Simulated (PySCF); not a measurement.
**C3H4F3O3 (charge −1): NMR shielding calculation**

C3H4F3O3, charge −1, computed with GIAO PBE0/pcSseg-1 NMR shielding, non-relativistic, gas phase (PySCF 2.14.0).

The geometry comes from this level: GFN2-xTB, proton held. Figures and captions count atoms from 1; the log counts them from 0 in places.

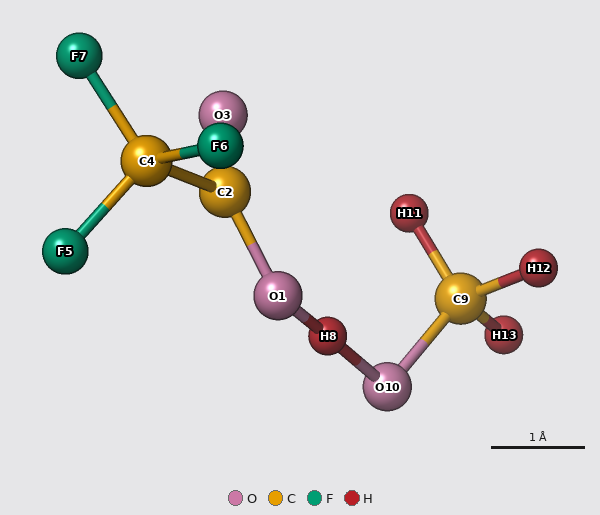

Fig. 1: The input geometry (ball-and-stick view, seen at a tilt; atoms are numbered from 1 in the order of the input).

Input file:
```
{"job": {"kind": "nmr", "xc": "PBE0", "basis": "pcSseg-1", "pop": false, "iso": false}, "charge": -1, "multiplicity": 1, "parts": [{"atoms": "0-7", "charge": 0, "multiplicity": 1}, {"atoms": "8-12", "charge": -1, "multiplicity": 1}]}
O      1.100760     0.774870    -0.036640
C      0.049820     0.187160    -0.409620
O     -0.222540    -0.474040    -1.379080
C     -1.121450     0.414950     0.660780
F     -0.766650     0.053570     1.908880
F     -1.493620     1.709810     0.735350
F     -2.244010    -0.274570     0.380500
H      2.006980     0.676510    -0.563490
C      2.859870     0.704600    -2.502360
O      3.101880     0.575780    -1.167140
H      2.054590     0.036200    -2.867400
H      2.562530     1.738720    -2.793030
H      3.766790     0.463250    -3.089090
```

The first line tells a small driver script what to run in PySCF; the rest is the geometry in Å.

Hardware: 1 CPU thread, shared host.

Command:
```bash
OMP_NUM_THREADS=1 python <driver script> task.json out
```

Log:
```
coarse grid: 12256 points
cycle   1  E = -640.7756134896  dE =  1.513e+00  |g| = 1.487e+00  |ddm| = 3.113e+00
cycle   2  E = -637.6079095233  dE =  3.168e+00  |g| = 3.766e+00  |ddm| = 4.165e+00
cycle   3  E = -641.0480085164  dE = -3.440e+00  |g| = 8.263e-01  |ddm| = 3.832e+00
cycle   4  E = -641.1652454310  dE = -1.172e-01  |g| = 2.095e-01  |ddm| = 7.702e-01
cycle   5  E = -641.1694811709  dE = -4.236e-03  |g| = 1.428e-01  |ddm| = 2.296e-01
cycle   6  E = -641.1727452077  dE = -3.264e-03  |g| = 4.778e-02  |ddm| = 1.166e-01
cycle   7  E = -641.1731166267  dE = -3.714e-04  |g| = 1.645e-02  |ddm| = 3.588e-02
cycle   8  E = -641.1731626425  dE = -4.602e-05  |g| = 2.757e-03  |ddm| = 1.109e-02
cycle   9  E = -641.1731639743  dE = -1.332e-06  |g| = 9.848e-04  |ddm| = 2.539e-03
final grid: 123552 points
cycle  10  E = -641.2771893320  dE = -4.338e-05  |g| = 1.340e-02  |ddm| = 2.066e-02
cycle  11  E = -641.2771473192  dE =  4.201e-05  |g| = 2.064e-02  |ddm| = 1.895e-02
cycle  12  E = -641.2772188425  dE = -7.152e-05  |g| = 1.982e-03  |ddm| = 1.245e-02
cycle  13  E = -641.2772195057  dE = -6.632e-07  |g| = 6.021e-04  |ddm| = 1.448e-03
cycle  14  E = -641.2772195657  dE = -6.000e-08  |g| = 1.954e-04  |ddm| = 5.366e-04
cycle  15  E = -641.2772195741  dE = -8.326e-09  |g| = 2.948e-05  |ddm| = 1.717e-04
cycle  16  E = -641.2772195742  dE = -1.721e-10  |g| = 6.890e-06  |ddm| = 2.394e-05
```

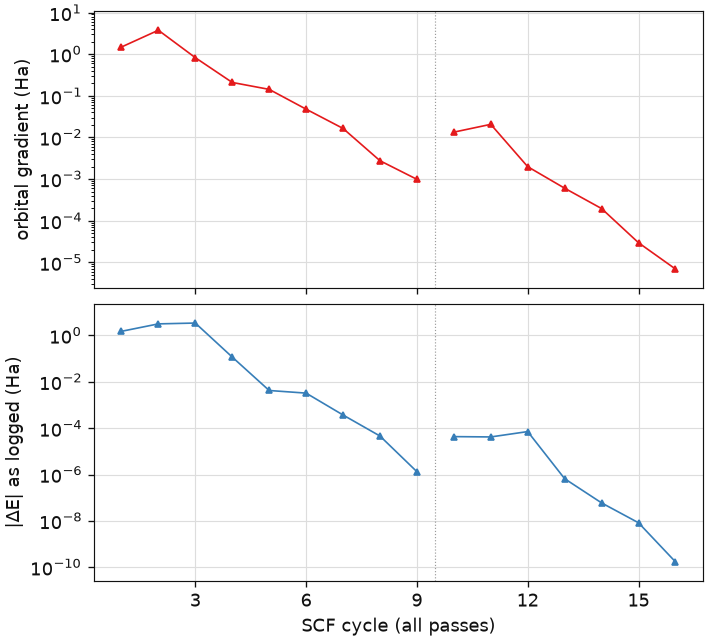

Fig. 2: Convergence of the self-consistent field: orbital gradient and size of the energy change against the SCF cycle. The dotted line marks the change from a coarse to the final integration grid. The first 9 cycles use a coarse grid, the final grid takes over at cycle 10, and the field converges after 16 cycles in all.

```
converged SCF energy = -641.2772195742

GIAO shielding tensors (ppm)
atom      isotropic    diamagn.    paramagn.     s11        s22        s33       span
  0 O       85.942     400.031    -314.089    -70.169    111.490    216.505    286.675
  1 C       26.862     248.781    -221.919    -72.267     63.716     89.137    161.404
  2 O      -40.194     402.402    -442.596   -254.117   -147.342    280.876    534.993
  3 C       57.777     242.099    -184.321     48.640     53.054     71.639     22.999
  4 F      263.458     473.849    -210.391    177.740    255.795    356.839    179.099
  5 F      262.460     472.305    -209.845    176.278    253.670    357.432    181.154
  6 F      267.040     472.347    -205.307    180.023    267.257    353.842    173.819
  7 H       12.199      21.382      -9.183     -6.737     -1.464     44.798     51.535
  8 C      129.797     238.849    -109.052     99.006    109.728    180.657     81.651
  9 O      332.181     408.230     -76.049    245.232    343.582    407.731    162.499
 10 H       27.119      28.991      -1.871     23.007     26.067     32.283      9.276
 11 H       27.774      28.402      -0.628     23.758     25.048     34.515     10.757
 12 H       27.729      27.199       0.530     23.764     25.465     33.958     10.194
```

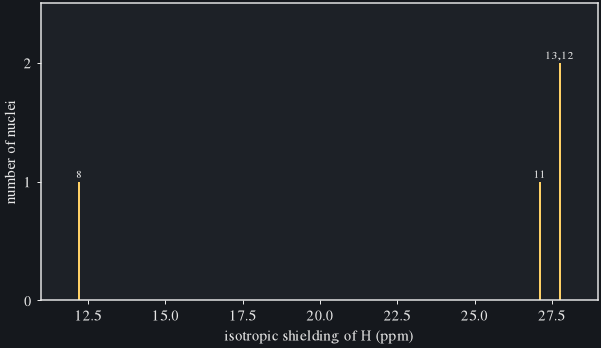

Fig. 3: Isotropic shieldings of the hydrogen nuclei in this fixed geometry, labelled by atom number; shielding grows to the right, so chemical shift grows to the left. The least shielded is H8 (12.2 ppm), the most shielded H12 (27.8 ppm).

Results in brief:

- outcome: converged
- total energy: −641.277220 hartree
- HOMO: −1.03 eV
- LUMO: 4.26 eV
- isotropic shielding, O: −40.2 to 332.2 ppm
- isotropic shielding, C: 26.9 to 129.8 ppm
- isotropic shielding, F: 262.5 to 267.0 ppm
- isotropic shielding, H: 12.2 to 27.8 ppm
- wall time: 17 s
- peak memory: 0.83 GiB

Hardware: one thread of Arm Neoverse V2. The machine was shared with other jobs.
